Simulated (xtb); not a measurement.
# Frequency calculation, with input and output: BNH$_{4}$

System: BNH$_{4}$, SMILES BN.
Method: GFN2-xTB (xtb 6.7.1 later snapshot).

The geometry was optimised with GFN2-xTB.

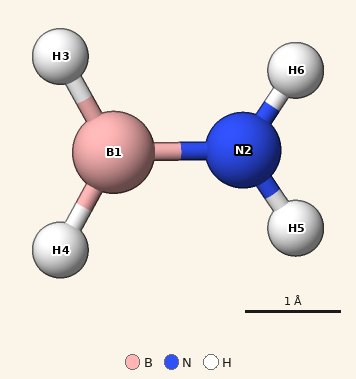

Fig. 1: The structure (ball-and-stick view, seen at a tilt; atoms are numbered from 1 in the order of the input). Bond lengths as drawn: B–H 1.17 Å, B–N 1.38 Å and H–N 1.01 Å.

**Input (geom.xyz)**
```
6

B     -0.12892800    -0.68332800    -0.02570000
N      0.14383600     0.66647600     0.01049400
H      0.21802900    -1.35584600     0.86855000
H     -0.70033000    -1.12151000    -0.94973300
H     -0.11986000     1.31078900    -0.71646400
H      0.62935300     1.11961900     0.76685200
```

**File detailed.inp**
```
$hess
   step=0.002
$end
```

Command:
```bash
xtb geom.xyz -I detailed.inp --hess -c 0 | tee out.txt
```

**Output**
```
* xtb version 6.7.1
   ID    Z sym.   atoms
    1    5 B      1
    2    7 N      2
    3    1 H      3-6

           -------------------------------------------------
          |                Calculation Setup                |
           -------------------------------------------------

          program call               : xtb geom.xyz -I detailed.inp --hess -c 0
          coordinate file            : geom.xyz
          omp threads                :                     1

           -------------------------------------------------
          |                 G F N 2 - x T B                 |
           -------------------------------------------------

      * Hamiltonian:
        H0-scaling (s, p, d)           1.850000    2.230000    2.230000
        zeta-weighting                 0.500000
      * Dispersion:
        s8                             2.700000
        a1                             0.520000
        a2                             5.000000
        s9                             5.000000
      * Repulsion:
        kExp                           1.500000    1.000000
        rExp                           1.000000
      * Coulomb:
        alpha                          2.000000
        third order                    shell-resolved
        anisotropic                    true
        a3                             3.000000
        a5                             4.000000
        cn-shift                       1.200000
        cn-exp                         4.000000
        max-rad                        5.000000

          ...................................................
          :                      SETUP                      :
          :.................................................:
          :  # basis functions                  12          :
          :  # atomic orbitals                  12          :
          :  # shells                            8          :
          :  # electrons                        12          :
          :  max. iterations                   250          :
          :  Hamiltonian                  GFN2-xTB          :
          :  restarted?                      false          :
          :  GBSA solvation                  false          :
          :  PC potential                    false          :
          :  electronic temp.          300.0000000     K    :
          :  accuracy                    1.0000000          :
          :  -> integral cutoff          0.2500000E+02      :
          :  -> integral neglect         0.1000000E-07      :
          :  -> SCF convergence          0.1000000E-05 Eh   :
          :  -> wf. convergence          0.1000000E-03 e    :
          :  Broyden damping             0.4000000          :
          :  net charge                          0          :
          :  unpaired electrons                  0          :
          ...................................................

 iter      E             dE          RMSdq      gap      omega  full diag
   1     -6.2116947 -0.621169E+01  0.919E+00    6.31       0.0  T
   2     -6.2890224 -0.773277E-01  0.591E+00    5.93       1.0  T
   3     -6.2959932 -0.697086E-02  0.246E+00    5.92       1.0  T
   4     -6.2984084 -0.241520E-02  0.925E-01    5.92       1.0  T
   5     -6.3002990 -0.189059E-02  0.284E-01    6.11       1.0  T
   6     -6.3004688 -0.169803E-03  0.105E-01    6.05       1.0  T
   7     -6.3005182 -0.494132E-04  0.164E-02    6.07       2.5  T
   8     -6.3005167  0.152714E-05  0.174E-02    6.07       2.3  T
   9     -6.3005189 -0.222614E-05  0.170E-03    6.07      24.0  T
  10     -6.3005189 -0.921800E-08  0.210E-04    6.07     194.1  T
  11     -6.3005189 -0.245762E-09  0.398E-05    6.07    1025.8  T

   *** convergence criteria satisfied after 11 iterations ***

         #    Occupation            Energy/Eh            Energy/eV
      -------------------------------------------------------------
         1        2.0000           -0.5978003             -16.2670
         2        2.0000           -0.5229001             -14.2288
         3        2.0000           -0.5087340             -13.8434
         4        2.0000           -0.4393049             -11.9541
         5        2.0000           -0.4157643             -11.3135
         6        2.0000           -0.3993339             -10.8664 (HOMO)
         7                         -0.1761791              -4.7941 (LUMO)
         8                          0.0616401               1.6773
         9                          0.1864180               5.0727
        10                          0.3551676               9.6646
        11                          0.4774303              12.9915
        12                          0.4898805              13.3303
      -------------------------------------------------------------
                  HL-Gap            0.2231547 Eh            6.0723 eV
             Fermi-level           -0.2877565 Eh           -7.8303 eV

 SCC (total)                   0 d,  0 h,  0 min,  0.001 sec
 SCC setup                      ...        0 min,  0.000 sec (  3.501%)
 Dispersion                     ...        0 min,  0.000 sec (  1.473%)
 classical contributions        ...        0 min,  0.000 sec (  0.305%)
 integral evaluation            ...        0 min,  0.000 sec (  8.599%)
 iterations                     ...        0 min,  0.001 sec ( 65.041%)
 molecular gradient             ...        0 min,  0.000 sec ( 15.796%)
 printout                       ...        0 min,  0.000 sec (  4.714%)

         :::::::::::::::::::::::::::::::::::::::::::::::::::::
         ::                     SUMMARY                     ::
         :::::::::::::::::::::::::::::::::::::::::::::::::::::
         :: total energy              -6.214142046897 Eh    ::
         :: gradient norm              0.000020187548 Eh/a0 ::
         :: HOMO-LUMO gap              6.072349358044 eV    ::
         ::.................................................::
         :: SCC energy                -6.300518897642 Eh    ::
         :: -> isotropic ES            0.029978490498 Eh    ::
         :: -> anisotropic ES          0.006208071280 Eh    ::
         :: -> anisotropic XC          0.002553193166 Eh    ::
         :: -> dispersion             -0.001436998692 Eh    ::
         :: repulsion energy           0.086376850745 Eh    ::
         :: add. restraining           0.000000000000 Eh    ::
         :: total charge              -0.000000000000 e     ::
         :::::::::::::::::::::::::::::::::::::::::::::::::::::

           -------------------------------------------------
          |                Numerical Hessian                |
           -------------------------------------------------
step length          :   0.00200
SCC accuracy         :   0.30000
Hessian scale factor :   1.00000
frozen atoms in %    :   0.00000    0
RMS gradient         :   0.00002
estimated CPU  time      0.00 min

writing file <hessian>, containing the non-mass-weighted Hessian matrix in atomic units (Eₕ/Bohr²).

 projected vibrational frequencies (cm⁻¹)
eigval :       -0.00    -0.00    -0.00     0.00     0.00     0.00
eigval :      635.93   743.17   768.30   872.87  1042.51  1138.39
eigval :     1367.67  1554.74  2615.40  2645.04  3478.90  3513.28
           -------------------------------------------------
          |                Property Printout                |
           -------------------------------------------------

    * Orbital Energies and Occupations

         #    Occupation            Energy/Eh            Energy/eV
      -------------------------------------------------------------
         1        2.0000           -0.5978002             -16.2670
         2        2.0000           -0.5229000             -14.2288
         3        2.0000           -0.5087337             -13.8433
         4        2.0000           -0.4393045             -11.9541
         5        2.0000           -0.4157641             -11.3135
         6        2.0000           -0.3993336             -10.8664 (HOMO)
         7                         -0.1761785              -4.7941 (LUMO)
         8                          0.0616402               1.6773
         9                          0.1864181               5.0727
        10                          0.3551682               9.6646
        11                          0.4774307              12.9916
        12                          0.4898811              13.3303
      -------------------------------------------------------------
                  HL-Gap            0.2231550 Eh            6.0724 eV
             Fermi-level           -0.2877560 Eh           -7.8302 eV

     #   Z          covCN         q      C6AA      α(0)
     1   5          2.717     0.231    17.960     7.104
     2   7          2.561    -0.312    28.049     7.865
     3   1          0.939    -0.117     6.174     3.885
     4   1          0.939    -0.117     6.174     3.885
     5   1          0.860     0.157     1.353     1.822
     6   1          0.860     0.157     1.353     1.822

 Mol. C6AA /au·bohr⁶  :        282.045786
 Mol. C8AA /au·bohr⁸  :       5900.161263
 Mol. α(0) /au        :         26.383173

Wiberg/Mayer (AO) data.
largest (>0.10) Wiberg bond orders for each atom

 ---------------------------------------------------------------------------
     #   Z sym  total        # sym  WBO       # sym  WBO       # sym  WBO
 ---------------------------------------------------------------------------
     1   5      3.404 --     2      1.462     4      0.969     3      0.969
     2   7      3.390 --     1      1.462     5      0.962     6      0.962
     3   1      0.986 --     1      0.969
     4   1      0.986 --     1      0.969
     5   1      0.975 --     2      0.962
     6   1      0.975 --     2      0.962
 ---------------------------------------------------------------------------

Topologies differ in total number of bonds
Writing topology from bond orders to xtbtopo.mol

molecular dipole:
                 x           y           z       tot (Debye)
 q only:        0.117       0.577       0.015
   full:        0.166       0.819       0.022       2.125
molecular quadrupole (traceless):
                xx          xy          yy          xz          yz          zz
 q only:       -0.102       0.104       0.306      -0.053       0.012      -0.204
  q+dip:       -0.879       0.274       0.445       0.954      -0.209       0.434
   full:       -0.121       0.083       0.172       0.063      -0.024      -0.050

           -------------------------------------------------
          |               Frequency Printout                |
           -------------------------------------------------
 projected vibrational frequencies (cm⁻¹)
eigval :       -0.00    -0.00    -0.00     0.00     0.00     0.00
eigval :      635.93   743.17   768.30   872.87  1042.51  1138.39
eigval :     1367.67  1554.74  2615.40  2645.04  3478.90  3513.28
 reduced masses (amu)
    1:      3.20    2:      3.77    3:      3.56    4:      2.83    5:      1.45    6:      1.62
    7:      1.31    8:      1.04    9:      1.01   10:      1.30   11:      1.51   12:      1.14
   13:      2.79   14:      1.29   15:      1.05   16:      1.13   17:      1.05   18:      1.10
 IR intensities (km·mol⁻¹)
    1:      1.23    2:      0.76    3:      3.24    4:      6.19    5:      4.74    6:      3.20
    7:    235.75    8:      1.83    9:      0.00   10:     96.45   11:     75.95   12:     13.05
   13:     89.23   14:     73.82   15:    135.52   16:    212.20   17:      0.01   18:      1.95
 Raman intensities (Ä⁴*amu⁻¹)
    1:      0.00    2:      0.00    3:      0.00    4:      0.00    5:      0.00    6:      0.00
    7:      0.00    8:      0.00    9:      0.00   10:      0.00   11:      0.00   12:      0.00
   13:      0.00   14:      0.00   15:      0.00   16:      0.00   17:      0.00   18:      0.00
 output can be read by thermo (or use thermo option).
 writing <g98.out> molden fake output.
 recommended (thermochemical) frequency scaling factor: 1.0
Molecule has the following symmetry elements: (C2) 2*(sigma)
It seems to be the C2v point group
           -------------------------------------------------
          |             Thermodynamic Functions             |
           -------------------------------------------------

c2v symmetry found (for desy threshold:  0.10E+00) used in thermo

          ...................................................
          :                      SETUP                      :
          :.................................................:
          :  # frequencies                          12      :
          :  # imaginary freq.                       0      :
          :  linear?                             false      :
          :  only rotor calc.                    false      :
          :  symmetry                              c2v      :
          :  rotational number                       2      :
          :  scaling factor                  1.0000000      :
          :  rotor cutoff                   50.0000000 cm⁻¹ :
          :  imag. cutoff                  -20.0000000 cm⁻¹ :
          :.................................................:

    mode    ω/cm⁻¹     T·S(HO)/kcal·mol⁻¹    T·S(FR)/kcal·mol⁻¹   T·S(vib)
   ------------------------------------------------------------------------
   ------------------------------------------------------------------------

   temp. (K)  partition function   enthalpy   heat capacity  entropy
                                   cal/mol     cal/K/mol   cal/K/mol   J/K/mol
 298.15  VIB   1.14                  282.815      3.712      1.203
         ROT  0.141E+04              888.727      2.981     17.387
         INT  0.160E+04             1171.543      6.692     18.590
         TR   0.474E+25             1481.212      4.968     36.013
         TOT                        2652.7552    11.6605    54.6028   228.4582

       T/K    H(0)-H(T)+PV         H(T)/Eh          T*S/Eh         G(T)/Eh
   ------------------------------------------------------------------------
    298.15    0.422743E-02    0.506478E-01    0.259436E-01    0.247043E-01
   ------------------------------------------------------------------------

         :::::::::::::::::::::::::::::::::::::::::::::::::::::
         ::                  THERMODYNAMIC                  ::
         :::::::::::::::::::::::::::::::::::::::::::::::::::::
         :: total free energy          -6.189437792711 Eh   ::
         ::.................................................::
         :: total energy               -6.214142046909 Eh   ::
         :: zero point energy           0.046420379911 Eh   ::
         :: G(RRHO) w/o ZPVE           -0.021716125713 Eh   ::
         :: G(RRHO) contrib.            0.024704254197 Eh   ::
         :::::::::::::::::::::::::::::::::::::::::::::::::::::

           -------------------------------------------------
          | TOTAL ENERGY               -6.214142046909 Eh   |
          | TOTAL ENTHALPY             -6.163494232466 Eh   |
          | TOTAL FREE ENERGY          -6.189437792711 Eh   |
          | GRADIENT NORM               0.000020020179 Eh/α |
          | HOMO-LUMO GAP               6.072357378962 eV   |
           -------------------------------------------------

------------------------------------------------------------------------
------------------------------------------------------------------------
 total:
 *  cpu-time:     0 d,  0 h,  0 min,  0.025 sec
 * ratio c/w:     1.000 speedup
 SCF:
 *  cpu-time:     0 d,  0 h,  0 min,  0.001 sec
 * ratio c/w:     0.999 speedup
 analytical hessian:
 *  cpu-time:     0 d,  0 h,  0 min,  0.017 sec
 * ratio c/w:     1.000 speedup
```

**File vibspectrum**
```
$vibrational spectrum
#  mode     symmetry     wave number   IR intensity    selection rules
#                         cm**(-1)      (km*mol⁻¹)        IR
     1                      -0.00         0.00000          -
     2                      -0.00         0.00000          -
     3                      -0.00         0.00000          -
     4                       0.00         0.00000          -
     5                       0.00         0.00000          -
     6                       0.00         0.00000          -
     7        a            635.93       235.74542         YES
     8        a            743.17         1.83055         YES
     9        a            768.30         0.00022         NO
    10        a            872.87        96.44990         YES
    11        a           1042.51        75.95424         YES
    12        a           1138.39        13.04961         YES
    13        a           1367.67        89.23189         YES
    14        a           1554.74        73.82179         YES
    15        a           2615.40       135.52118         YES
    16        a           2645.04       212.20462         YES
    17        a           3478.90         0.01181         YES
    18        a           3513.28         1.94565         YES
$end
```

**Standard error**
```
normal termination of xtb
```

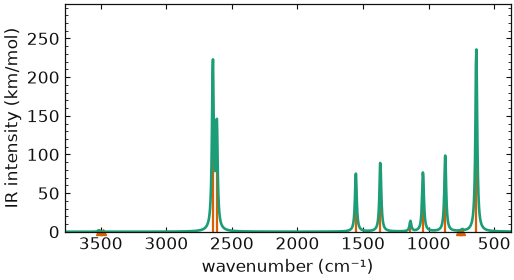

Fig. 2: Harmonic infrared spectrum, unscaled: sticks (degenerate modes added up, dark ones marked on the axis) with a Lorentzian envelope of 16 cm⁻¹ full width, scaled to the tallest stick. 12 modes from 636 to 3513 cm⁻¹, none imaginary. The strongest line is at 636 cm⁻¹ (236 km/mol). All modes, in cm⁻¹ (km/mol): 636 (236), 743 (1.8), 768 (0.0), 873 (96), 1043 (76), 1138 (13.0), 1368 (89), 1555 (74), 2615 (136), 2645 (212), 3479 (0.0), 3513 (1.9).

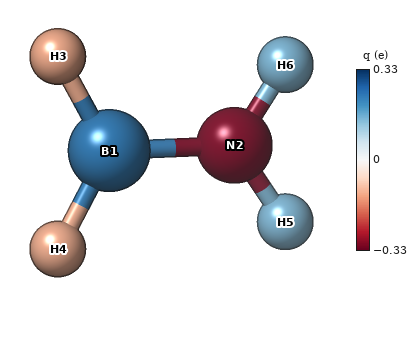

Fig. 3: Mulliken charges, as the colour of each atom (ball-and-stick view, seen at an oblique angle; atoms are numbered from 1 in the order of the input). By element: B +0.23, N −0.31 and H −0.12 to +0.16 e.

**Key numbers**

- outcome: converged
- electrons treated: 12
- total energy: −6.214142 hartree
- dispersion energy: −0.001437 hartree
- basis functions: 12
- HOMO: −10.87 eV
- LUMO: −4.79 eV
- zero-point energy: 0.046420 hartree
- dipole moment: 2.13 D
- wavenumbers, lowest and highest: 636 and 3513 cm⁻¹
- hardware: 1 thread of Arm Neoverse V2, 24 GiB of memory available, shared host
- peak memory: 0.073 GiB

**Remarks**

Settings chosen away from the usual ones: method = gfn2-xtb; task = frequencies; x = {"hess_step": 0.002}; geo = {"prev": "A"}.
